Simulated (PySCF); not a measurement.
# C₄H₉Ga: NMR shifts at several levels of theory, part 2 of 2

PySCF 2.14.0. Atoms count from 0.

## 8. NMR shieldings: PBE0/aug-cc-pVDZ

Job settings and geometry (Å):

```
{"job": {"kind": "nmr", "xc": "PBE0", "basis": "aug-cc-pVDZ", "pop": true}, "charge": 0, "multiplicity": 1}
C      1.261050    -1.134870     0.945804
C      0.618153    -0.346241     0.067276
Ga     1.606536     1.206206    -0.614540
C     -0.790470    -0.641263    -0.376362
C     -1.781642     0.437216     0.050065
H      2.280272    -0.920873     1.286114
H      0.792921    -2.037696     1.364656
H      0.997192     2.155663    -1.713506
H      3.051175     1.456700    -0.043486
H     -1.112147    -1.621193     0.019840
H     -0.815666    -0.730564    -1.477163
H     -2.802331     0.200814    -0.287367
H     -1.802275     0.542469     1.145929
H     -1.512192     1.418442    -0.374534
```

With the program's defaults for keys left out, this is: GIAO PBE0/aug-cc-pVDZ NMR shielding, non-relativistic, gas phase.

The program printed:

```text
coarse grid: 50384 points
cycle   1  E = -2082.1375252236  dE = -2.387e-01  |g| = 4.009e-01  |ddm| = 1.068e+01
cycle   2  E = -2082.1197379798  dE =  1.779e-02  |g| = 4.693e-01  |ddm| = 3.818e+00
cycle   3  E = -2082.1815312122  dE = -6.179e-02  |g| = 6.157e-02  |ddm| = 1.649e+00
cycle   4  E = -2082.1823433023  dE = -8.121e-04  |g| = 3.161e-02  |ddm| = 2.478e-01
cycle   5  E = -2082.1825835783  dE = -2.403e-04  |g| = 9.599e-03  |ddm| = 8.293e-02
cycle   6  E = -2082.1826082521  dE = -2.467e-05  |g| = 2.088e-03  |ddm| = 3.141e-02
cycle   7  E = -2082.1826093924  dE = -1.140e-06  |g| = 4.497e-04  |ddm| = 7.167e-03
final grid: 106472 points
cycle   8  E = -2082.1826926174  dE = -7.259e-08  |g| = 5.423e-04  |ddm| = 2.383e-02
cycle   9  E = -2082.1826925647  dE =  5.272e-08  |g| = 6.967e-04  |ddm| = 3.928e-03
cycle  10  E = -2082.1826926957  dE = -1.310e-07  |g| = 7.927e-05  |ddm| = 1.884e-03
cycle  11  E = -2082.1826926972  dE = -1.530e-09  |g| = 2.024e-05  |ddm| = 2.233e-04
cycle  12  E = -2082.1826926973  dE = -1.114e-10  |g| = 4.456e-06  |ddm| = 7.366e-05
converged SCF energy = -2082.1826926973

GIAO shielding tensors (ppm)
atom      isotropic    diamagn.    paramagn.     s11        s22        s33       span
  0 C       60.734     218.794    -158.061    -41.824     73.923    150.102    191.926
  1 C       25.563     209.952    -184.389    -75.420    -19.286    171.396    246.815
  2 Ga    1385.444    2641.543   -1256.099   1270.128   1308.994   1577.210    307.083
  3 C      157.710     215.169     -57.459    144.182    150.729    178.220     34.039
  4 C      177.489     203.412     -25.923    167.227    170.764    194.477     27.250
  5 H       25.300      31.531      -6.230     22.572     23.430     29.899      7.328
  6 H       24.823      36.581     -11.758     21.692     24.600     28.176      6.485
  7 H       24.800      27.830      -3.029     19.976     21.156     33.269     13.293
  8 H       25.119      28.394      -3.275     20.063     21.268     34.026     13.963
  9 H       29.087      30.157      -1.070     25.452     28.502     33.307      7.855
 10 H       28.727      24.972       3.755     25.890     27.259     33.030      7.140
 11 H       30.035      27.671       2.363     26.079     27.221     36.804     10.724
 12 H       30.659      24.821       5.838     27.222     28.853     35.901      8.679
 13 H       30.046      25.371       4.675     25.950     29.578     34.609      8.659
```

Run time: 39 s. Hardware: 1 thread of Intel Xeon Platinum 8259CL at 2.50GHz, shared host; peak memory 0.92 GiB.

Key values: δ C1 169.6, C0 134.4, C3 37.4, C4 17.6, H6 6.57, H7 6.44 ppm (means over like atoms).

## 9. NMR shieldings: PBE0/pcSseg-0

The job, as its differences from that of step 8:

```diff
@@ -1,2 +1,2 @@
-{"job": {"kind": "nmr", "xc": "PBE0", "basis": "aug-cc-pVDZ", "pop": true}, "charge": 0, "multiplicity": 1}
+{"job": {"kind": "nmr", "xc": "PBE0", "basis": "pcSseg-0", "pop": true}, "charge": 0, "multiplicity": 1}
 C      1.261050    -1.134870     0.945804
```

With the program's defaults for keys left out, this is: GIAO PBE0/pcSseg-0 NMR shielding, non-relativistic, gas phase.

The program printed:

```text
coarse grid: 50384 points
cycle   1  E = -2079.6005559827  dE = -7.561e-01  |g| = 3.089e-01  |ddm| = 3.553e+00
cycle   2  E = -2079.5980579703  dE =  2.498e-03  |g| = 3.151e-01  |ddm| = 7.596e-01
cycle   3  E = -2079.6247232788  dE = -2.667e-02  |g| = 5.381e-02  |ddm| = 4.473e-01
cycle   4  E = -2079.6252564833  dE = -5.332e-04  |g| = 3.114e-02  |ddm| = 9.212e-02
cycle   5  E = -2079.6255132407  dE = -2.568e-04  |g| = 4.652e-03  |ddm| = 3.535e-02
cycle   6  E = -2079.6255186860  dE = -5.445e-06  |g| = 1.094e-03  |ddm| = 7.294e-03
final grid: 106472 points
cycle   7  E = -2079.6255454248  dE =  4.351e-08  |g| = 1.229e-03  |ddm| = 3.173e-03
cycle   8  E = -2079.6255452606  dE =  1.642e-07  |g| = 1.451e-03  |ddm| = 3.157e-03
cycle   9  E = -2079.6255458219  dE = -5.613e-07  |g| = 7.240e-05  |ddm| = 1.711e-03
cycle  10  E = -2079.6255458233  dE = -1.402e-09  |g| = 1.897e-05  |ddm| = 1.011e-04
cycle  11  E = -2079.6255458234  dE = -8.049e-11  |g| = 3.019e-06  |ddm| = 2.407e-05
converged SCF energy = -2079.6255458234

GIAO shielding tensors (ppm)
atom      isotropic    diamagn.    paramagn.     s11        s22        s33       span
  0 C       41.468     257.437    -215.969    -74.324     55.862    142.867    217.191
  1 C       18.928     257.245    -238.317    -93.290    -25.956    176.031    269.321
  2 Ga    1329.039    2628.271   -1299.232   1182.797   1214.096   1590.226    407.429
  3 C      156.239     244.331     -88.092    141.361    147.046    180.312     38.951
  4 C      173.526     246.894     -73.369    161.608    166.860    192.110     30.502
  5 H       26.579      30.512      -3.932     23.822     24.981     30.934      7.112
  6 H       26.106      30.874      -4.768     23.097     25.717     29.505      6.409
  7 H       25.595      28.480      -2.885     20.682     22.059     34.043     13.362
  8 H       25.981      28.915      -2.935     20.604     22.522     34.817     14.213
  9 H       30.650      32.007      -1.357     26.274     30.070     35.607      9.334
 10 H       30.243      30.845      -0.602     26.710     28.874     35.144      8.434
 11 H       31.425      29.657       1.768     27.144     28.323     38.809     11.665
 12 H       31.849      29.367       2.482     28.061     30.263     37.224      9.162
 13 H       31.419      29.327       2.091     26.979     31.178     36.100      9.120
```

It took 12 s on 1 thread of Intel Xeon Platinum 8259CL at 2.50GHz, shared host; peak memory 0.49 GiB.

Key values: δ C1 174.6, C0 152.0, C3 37.3, C4 20.0, H7 7.04, H6 6.73 ppm (means over like atoms).

## 10. Side by side: NMR shifts

Shifts (ppm) of some atoms, chosen among heavy atoms and hydrogens apart, means over like atoms, with basis size and wall time:

```tsv
run	C1	C0	C3	C4	H7	H6	Ga2	functions	time
PBE0/6-31G*	160.1	133.6	35.0	18.3	6.87	5.97	472	106	15 s
PBE0/def2-SVP	165.7	136.4	34.6	17.5	6.31	6.25	481	133	19 s
PBE0/def2-TZVP	176.9	141.8	38.4	18.4	6.32	6.45	528	226	46 s
PBE0/cc-pVDZ	167.7	136.8	37.4	18.8	6.37	6.35	480	128	22 s
PBE0/cc-pVTZ	174.6	141.1	38.0	18.1	6.19	6.44	501	289	64 s
PBE0/aug-cc-pVDZ	169.6	134.4	37.4	17.6	6.44	6.57	490	209	39 s
PBE0/pcSseg-0	174.6	152.0	37.3	20.0	7.04	6.73	585	79	12 s
```

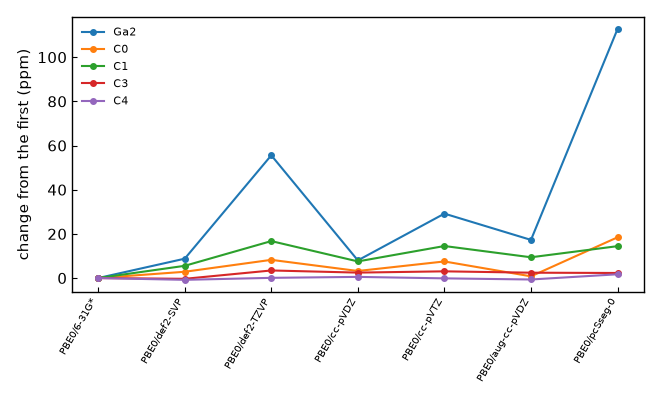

How five of the tabulated atoms move from run to run.

## 11. Outcome

What follows sums up all 2 parts.

```
                                                            quantity                             value
                                                         point group                                C1
                                rotational constants (main isotopes)              4.64, 2.02, 1.51 GHz
                                ¹³C shifts against TMS (PBE0/6-31G*)      160.1, 133.6, 35.0, 18.3 ppm
¹H shifts against TMS (PBE0/6-31G*, means over atoms taken as alike)  6.87, 5.97, 5.92, 2.37, 1.14 ppm
                             ⁷¹Ga shifts against GaH4- (PBE0/6-31G*)                           472 ppm
                                           range of the shift of Ga2                    472 to 585 ppm
```

Single values in the summary come from the first sound run of each kind (PBE0/6-31G*), which need not be the best level. The start of the PBE0/def2-SVP relaxation was shaken at random by about 0.01 Å, so part of the energy gained, and of the first lengths quoted, undoes that. Over 9 steps the energy fell by 0.260 eV; of the close pairs, C1–Ga2 changed most, 2.019 to 1.963 Å. No frequency check was run at this level, so the end point may be a saddle. Across the 7 runs the shift of Ga2 moves most, between 472 (PBE0/6-31G*) and 585 ppm (PBE0/pcSseg-0). Part of that comes from the computed reference. Spin-orbit coupling is left out, which matters for shieldings and couplings at and beside the heavy atoms.
